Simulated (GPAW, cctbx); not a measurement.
# What bonds do to a routine refinement of YPd₃

YPd₃ (space group Pm3̄m, No. 221), with a = 4.125 Å. X-ray intensities were simulated from a density by PBE in GPAW (a 450 eV cutoff and 6 × 6 × 6 k-points), with known thermal motion and noise (60,000 counts for the strongest reflection, and 1 % on top), and then refined in cctbx with spherical atoms, as is usual. The goodness of fit tells how far the misfit exceeds the noise, for three ranges of the data; d is the spacing of the reflecting planes. On the right, in the same colours: how far the refined displacement parameters U lie from the true ones.

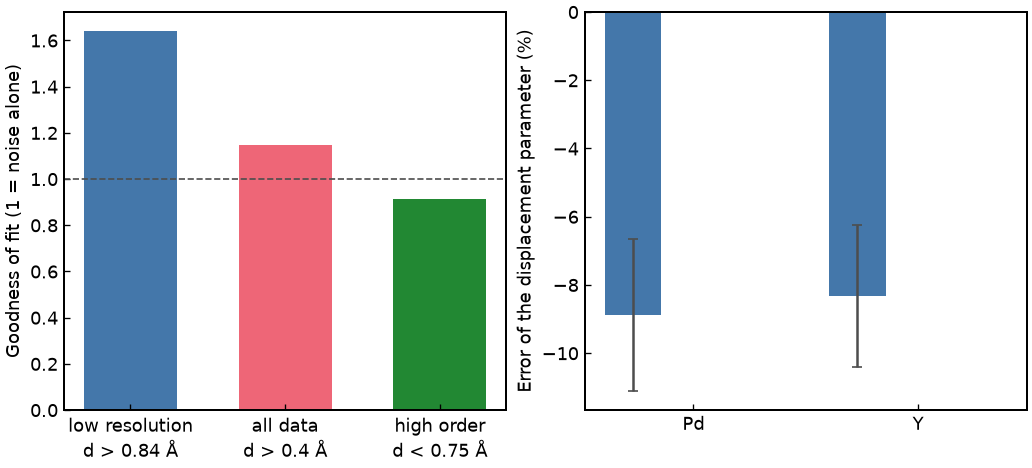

With the low-resolution data alone the goodness of fit is 1.6, with the high-order data 0.9. The shared and shifted outer electrons show at low angles; at high angles the cores do nearly all of the scattering, and they stay spherical. U of Pd comes out 9 % too small from the low-resolution data and right from the high-order data.

```
          data  unique reflections  goodness of fit  R1 (%)
low resolution                  24             1.64    0.37
      all data                 154             1.15    0.38
    high order                 121             0.92    0.30
```

The structure is taken as given: this run doesn't tell whether it is the form that the compound takes at room conditions.

Run times and hardware (YPd3), on shared hosts:

| program | run | level | atoms | k-mesh | cutoff | hardware | runs | wall time |
| --- | --- | --- | --- | --- | --- | --- | --- | --- |
| GPAW | SCF and density | PBE | 4 | 6×6×6 | 450 eV | 4 MPI ranks of Arm Neoverse N1 | 1 | 22 s |
| cctbx | simulated reflections | – | – | – | – | 1 thread of Arm Neoverse N1 | 1 | 0.44 s |
| cctbx | refinement | – | – | – | – | 1 thread of Arm Neoverse N1 | 3 | 0.61 to 0.63 s each |

Each time is that of one step. Some steps read the files of earlier runs, which need not all be listed here.
